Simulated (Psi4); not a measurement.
# Run report: GeF₃, geometry relaxation (part 1 of 3)

The run: geometry relaxation of GeF₃, multiplicity 2. Method and program: wB97X-D/def2-SVP, UKS (Psi4 1.11).

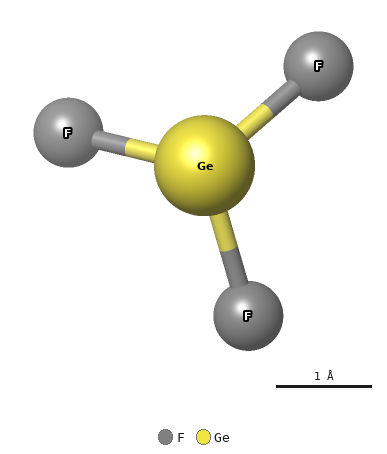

Fig. 1: The input geometry (ball-and-stick view, seen on its broad side). Sticks mark near contacts. Bond lengths as drawn: F–Ge 1.71 Å.

### Summary

```csv
quantity,value
outcome,converged
total energy,−2376.071265 hartree
dispersion energy,−0.000576 hartree
basis functions,74
⟨S²⟩,0.753
dipole moment,2.16 D
hardware,"1 thread of Intel Xeon (Granite Rapids), 64 GiB of memory available, shared host"
wall time,13 s
peak memory,0.45 GiB
```

### The input (calc.dat)
```
memory 1600 MB

molecule mol {
  0 2
  F
  Ge 1 R2
  F 2 R3 1 A3
  F 2 R4 1 A4 3 D4

  R2 = 1.707175
  R3 = 1.70729
  A3 = 106.38547
  R4 = 1.70727
  A4 = 106.38994
  D4 = -113.13713
  units angstrom
  symmetry c1
}

set {
  reference    uks
  geom_maxiter 50
}

opt('wb97x-d/def2-SVP')
print_variables()
```

Launch command:
```bash
psi4 -n 1 calc.dat calc.out
```

### The program's output
```
Psi4 1.11 release

gradient() will perform analytic gradient computation.

   => Loading Basis Set <=

    Name: DEF2-SVP
    Role: ORBITAL
    Keyword: BASIS

   => WB97X-D: Empirical Dispersion <=

    Chai and Head-Gordon Dispersion Correction

        s6 =       1.000000

         ---------------------------------------------------------
                                   SCF
                              UKS Reference
                        1 Threads,   1525 MiB Core
         ---------------------------------------------------------

  ==> Geometry <==

    Molecular point group: c1
    Full point group: C1

    Geometry (in Angstrom), charge = 0, multiplicity = 2:

       Center              X                  Y                   Z               Mass
    ------------   -----------------  -----------------  -----------------  -----------------
         F            0.218570681194     0.144301165564    -1.599234899460    18.998403162730
         GE           0.218570681194     0.144301165564     0.107940100540    73.921177761000
         F            0.218570681194    -1.493648180623     0.589563483925    18.998403162730
         F           -1.287581372505     0.787883400489     0.589685625611    18.998403162730

  Running in c1 symmetry.

  Rotational constants: A =      0.19922  B =      0.19921  C =      0.11872 [cm^-1]
  Rotational constants: A =   5972.36473  B =   5972.09461  C =   3559.20951 [MHz]
  Nuclear repulsion =  314.841619057818605

  Charge       = 0
  Multiplicity = 2
  Electrons    = 59
  Nalpha       = 30
  Nbeta        = 29

  ==> Algorithm <==

  SCF Algorithm Type is DF.
  DIIS enabled.
  MOM disabled.
  Fractional occupation disabled.
  Guess Type is SAD.
  Energy threshold   = 1.00e-08
  Density threshold  = 1.00e-08
  Integral threshold = 1.00e-12

  ==> Primary Basis <==

  Basis Set: DEF2-SVP
    Blend: DEF2-SVP
    Number of shells: 30
    Number of basis functions: 74
    Number of Cartesian functions: 80
    Spherical Harmonics?: true
    Max angular momentum: 2

  ==> DFT Potential <==

   => LibXC <=

    Version 7.1.2

   => Composite Functional: WB97X-D <=

    wB97X-D Hyb-GGA Exchange-Correlation Functional

    Deriv               =              1
    GGA                 =           TRUE
    Meta                =          FALSE

    Exchange Hybrid     =           TRUE
    MP2 Hybrid          =          FALSE

   => Exchange-Correlation Functionals <=

    1.0000   wB97X-D range-separated functional

   => Exact (HF) Exchange <=

    0.7780            HF,LR [omega = 0.2000]
    0.2220               HF

   => LibXC Density Thresholds  <==

    XC_HYB_GGA_XC_WB97X_D:  1.00E-14

   => Molecular Quadrature <=

    Radial Scheme          =       TREUTLER
    Pruning Scheme         =           NONE
    Nuclear Scheme         =       TREUTLER

    Blocking Scheme        =         OCTREE
    BS radius alpha        =              1
    Pruning alpha          =              1
    Radial Points          =             75
    Spherical Points       =            302
    Total Points           =          87183
    Total Blocks           =            701
    Max Points             =            255
    Max Functions          =             72
    Weights Tolerance      =       1.00E-15

   => Loading Basis Set <=

    Name: (DEF2-SVP AUX)
    Role: JKFIT
    Keyword: DF_BASIS_SCF

  ==> Integral Setup <==

  DFHelper Memory: AOs need 0.063 GiB; user supplied 0.983 GiB.
  SCF_SUBTYPE=INCORE selected. In-core MEM_DF algorithm will be used.
  Using in-core AOs.

  ==> MemDFJK: Density-Fitted J/K Matrices <==

    J tasked:                   Yes
    K tasked:                   Yes
    wK tasked:                  Yes
    Omega:                2.000E-01
    Memory [MiB]:              1006
    Algorithm:                 Core
    Schwarz Cutoff:           1E-12
    Mask sparsity (%):       2.1914
    Fitting Condition:        1E-10

   => Auxiliary Basis Set <=

  Basis Set: (DEF2-SVP AUX)
    Blend: DEF2-UNIVERSAL-JKFIT
    Number of shells: 135
    Number of basis functions: 497
    Number of Cartesian functions: 650
    Spherical Harmonics?: true
    Max angular momentum: 5

  Cached 100.0% of DFT collocation blocks in 0.135 [GiB].

  Minimum eigenvalue in the overlap matrix is 4.0505568257E-02.
  Reciprocal condition number of the overlap matrix is 1.2953260009E-02.
    Using symmetric orthogonalization.

  ==> Pre-Iterations <==

  SCF Guess: Superposition of Atomic Densities via on-the-fly atomic UHF (no occupation information).

   -------------------------
    Irrep   Nso     Nmo
   -------------------------
     A         74      74
   -------------------------
    Total      74      74
   -------------------------

  ==> Iterations <==

                           Total Energy        Delta E     RMS |[F,P]|

   @DF-UKS iter SAD: -2372.21475925639834   -2.37221e+03   0.00000e+00
   @DF-UKS iter   1: -2375.03788554568428   -2.82313e+00   3.05342e-02 DIIS/ADIIS
   @DF-UKS iter   2: -2374.89625197229952    1.41634e-01   3.79837e-02 DIIS/ADIIS
   @DF-UKS iter   3: -2376.06650529883473   -1.17025e+00   1.36103e-03 DIIS/ADIIS
   @DF-UKS iter   4: -2376.06769879369813   -1.19349e-03   1.22513e-03 DIIS/ADIIS
   @DF-UKS iter   5: -2376.07032718924074   -2.62840e-03   7.60082e-05 DIIS
   @DF-UKS iter   6: -2376.07036950054407   -4.23113e-05   1.81839e-05 DIIS
   @DF-UKS iter   7: -2376.07037381242390   -4.31188e-06   7.72777e-06 DIIS
   @DF-UKS iter   8: -2376.07037453488829   -7.22464e-07   1.79035e-06 DIIS
   @DF-UKS iter   9: -2376.07037458182049   -4.69322e-08   4.22377e-07 DIIS
   @DF-UKS iter  10: -2376.07037458275545   -9.34961e-10   3.28122e-07 DIIS
   @DF-UKS iter  11: -2376.07037458297373   -2.18279e-10   5.46524e-08 DIIS
   @DF-UKS iter  12: -2376.07037458298873   -1.50067e-11   1.12054e-08 DIIS
   @DF-UKS iter  13: -2376.07037458298828    4.54747e-13   2.34751e-09 DIIS
  Energy and wave function converged.

  ==> Post-Iterations <==

   Electrons on quadrature grid:
      Nalpha   =   30.0000094692 ; deviation = 9.469e-06
      Nbeta    =   29.0000093727 ; deviation = 9.373e-06
      Ntotal   =   59.0000188419 ; deviation = 1.884e-05

   @Spin Contamination Metric:   2.233557132E-03
   @S^2 Expected:                7.500000000E-01
   @S^2 Observed:                7.522335571E-01
   @S   Expected:                5.000000000E-01
   @S   Observed:                5.000000000E-01

    Orbital Energies [Eh]
    ---------------------

    Alpha Occupied:

       1A   -399.050002     2A    -50.019119     3A    -44.531452
       4A    -44.530203     5A    -44.530200     6A    -24.827342
       7A    -24.827266     8A    -24.827236     9A     -6.432049
      10A     -4.599121    11A     -4.597199    12A     -4.597188
      13A     -1.427359    14A     -1.427340    15A     -1.412924
      16A     -1.408205    17A     -1.408203    18A     -1.290420
      19A     -1.252265    20A     -1.252228    21A     -0.691640
      22A     -0.592704    23A     -0.592675    24A     -0.564427
      25A     -0.536158    26A     -0.536142    27A     -0.518536
      28A     -0.518510    29A     -0.510258    30A     -0.376851

    Alpha Virtual:

      31A      0.100926    32A      0.100945    33A      0.120158
      34A      0.228480    35A      0.400690    36A      0.415854
      37A      0.415864    38A      0.512720    39A      0.523832
      40A      0.523840    41A      0.724328    42A      0.724351
      43A      1.256189    44A      1.256195    45A      1.276862
      46A      1.288171    47A      1.307170    48A      1.307183
      49A      1.395392    50A      1.395416    51A      1.411727
      52A      1.739469    53A      1.739487    54A      1.864819
      55A      2.297325    56A      2.297369    57A      2.369826
      58A      2.436981    59A      2.437011    60A      3.094461
      61A      3.122353    62A      3.122367    63A      3.136482
      64A      3.138257    65A      3.138277    66A      3.141061
      67A      3.178143    68A      3.178193    69A      3.237061
      70A      3.314241    71A      3.314264    72A      3.391373
      73A      3.655578    74A      3.655800

    Beta Occupied:

       1A   -399.048337     2A    -50.017577     3A    -44.529415
       4A    -44.529176     5A    -44.529173     6A    -24.823444
       7A    -24.823368     8A    -24.823340     9A     -6.428858
      10A     -4.595967    11A     -4.595956    12A     -4.593931
      13A     -1.424384    14A     -1.424368    15A     -1.408045
      16A     -1.405688    17A     -1.405687    18A     -1.280542
      19A     -1.242663    20A     -1.242623    21A     -0.673422
      22A     -0.576894    23A     -0.576874    24A     -0.550898
      25A     -0.524051    26A     -0.524042    27A     -0.513833
      28A     -0.513801    29A     -0.506186

    Beta Virtual:

      30A     -0.125000    31A      0.117644    32A      0.117669
      33A      0.125476    34A      0.232274    35A      0.401949
      36A      0.422099    37A      0.422121    38A      0.533314
      39A      0.533321    40A      0.536374    41A      0.729626
      42A      0.729644    43A      1.263850    44A      1.263853
      45A      1.279237    46A      1.292153    47A      1.310648
      48A      1.310661    49A      1.400814    50A      1.400834
      51A      1.419583    52A      1.744972    53A      1.744991
      54A      1.870389    55A      2.303135    56A      2.303161
      57A      2.377144    58A      2.441382    59A      2.441399
      60A      3.101294    61A      3.128631    62A      3.128651
      63A      3.140156    64A      3.143125    65A      3.143135
      66A      3.148198    67A      3.183212    68A      3.183257
      69A      3.243976    70A      3.322013    71A      3.322036
      72A      3.399811    73A      3.663905    74A      3.664127

    Final Occupation by Irrep:
              A
    DOCC [    29 ]
    SOCC [     1 ]
    NA   [    30 ]
    NB   [    29 ]

  @DF-UKS Final Energy: -2376.07037458298828

   => Energetics <=

    Nuclear Repulsion Energy =            314.8416190578186047
    One-Electron Energy =               -3939.0089282072499373
    Two-Electron Energy =                1329.6490897992439386
    DFT Exchange-Correlation Energy =     -81.5516004482235104
    Empirical Dispersion Energy =          -0.0005547845775696
    VV10 Nonlocal Energy =                  0.0000000000000000
    Total Energy =                      -2376.0703745829882791

  UHF NO Occupations:
  HONO-2 :   28  A 1.9997142
  HONO-1 :   29  A 1.9995110
  HONO-0 :   30  A 1.0000000
  LUNO+0 :   31  A 0.0004890
  LUNO+1 :   32  A 0.0002858
  LUNO+2 :   33  A 0.0002854
  LUNO+3 :   34  A 0.0000119

Computation Completed

Properties will be evaluated at   0.000000,   0.000000,   0.000000 [a0]

Properties computed using the SCF density matrix

 Multipole Moments:

 ------------------------------------------------------------------------------------
     Multipole            Electronic (a.u.)      Nuclear  (a.u.)        Total (a.u.)
 ------------------------------------------------------------------------------------

 L = 1.  Multiply by 2.5417464519 to convert [e a0] to [Debye]
 Dipole X            :          1.8760553           -1.2466491            0.6294062
 Dipole Y            :          1.2386016           -0.8230423            0.4155593
 Dipole Z            :          0.9262740           -0.6156518            0.3106223
 Magnitude           :                                                    0.8156763

 ------------------------------------------------------------------------------------

	total time  =          4 seconds =       0.07 minutes

         ------------------------------------------------------------
                                   SCF GRAD
         ------------------------------------------------------------

  ==> Geometry <==

    Molecular point group: c1
    Full point group: C1

    Geometry (in Angstrom), charge = 0, multiplicity = 2:

       Center              X                  Y                   Z               Mass
    ------------   -----------------  -----------------  -----------------  -----------------
         F            0.218570681194     0.144301165564    -1.599234899460    18.998403162730
         GE           0.218570681194     0.144301165564     0.107940100540    73.921177761000
         F            0.218570681194    -1.493648180623     0.589563483925    18.998403162730
         F           -1.287581372505     0.787883400489     0.589685625611    18.998403162730

  Nuclear repulsion =  314.841619057818605

  ==> Basis Set <==

  Basis Set: DEF2-SVP
    Blend: DEF2-SVP
    Number of shells: 30
    Number of basis functions: 74
    Number of Cartesian functions: 80
    Spherical Harmonics?: true
    Max angular momentum: 2

  ==> DFJKGrad: Density-Fitted SCF Gradients <==

    Gradient:                    1
    J tasked:                  Yes
    K tasked:                  Yes
    wK tasked:                 Yes
    Omega:               2.000E-01
    Integrals threads:           1
    Memory [MiB]:             1144
    Schwarz Cutoff:          1E-12
    Fitting Condition:       1E-10

   => Auxiliary Basis Set <=

  Basis Set: (DEF2-SVP AUX)
    Blend: DEF2-UNIVERSAL-JKFIT
    Number of shells: 135
    Number of basis functions: 497
    Number of Cartesian functions: 650
    Spherical Harmonics?: true
    Max angular momentum: 5

   => Molecular Quadrature <=

    Radial Scheme          =       TREUTLER
    Pruning Scheme         =           NONE
    Nuclear Scheme         =       TREUTLER

    Blocking Scheme        =         OCTREE
    BS radius alpha        =              1
    Pruning alpha          =              1
    Radial Points          =             75
    Spherical Points       =            302
    Total Points           =          87183
    Total Blocks           =            701
    Max Points             =            255
    Max Functions          =             72
    Weights Tolerance      =       1.00E-15

  -Total Gradient:
     Atom            X                  Y                   Z
    ------   -----------------  -----------------  -----------------
       1       -0.000214233965    -0.000312196879     0.013666211677
       2       -0.011792185731    -0.007738694821    -0.006227411256
       3       -0.000188672082     0.013900545746    -0.004323202569
       4        0.012709536235    -0.005710561599    -0.004200451932

	total time  =          1 seconds =       0.02 minutes

    			-----------------------------------------

    			 OPTKING 3.0: for geometry optimizations

    			        with contributions from

    			-----------------------------------------

	                            ===> Fragment 1 <==

	 Z (Atomic Numbers)          Masses                          Geom
	       9.000000            18.998403          0.41303873  0.27268968 -3.02211597
	      32.000000            73.921178          0.41303873  0.27268968  0.20397723
	       9.000000            18.998403          0.41303873 -2.82258599  1.11411352
	       9.000000            18.998403         -2.43317616  1.48888385  1.11434433

	 - Coordinate -           - BOHR/RAD -       - ANG/DEG -
	 R(1,2)           =         3.226093           1.707175
	 R(2,3)           =         3.226311           1.707290
	 R(2,4)           =         3.226273           1.707270
	 B(1,2,3)         =         1.856777         106.385470
	 B(1,2,4)         =         1.856855         106.389940
	 B(3,2,4)         =         1.856732         106.382889
	 O(1,2,3,4)       =         1.080487          61.907366
	 O(3,2,1,4)       =        -1.080555         -61.911251
	 O(4,2,1,3)       =         1.080512          61.908788
```
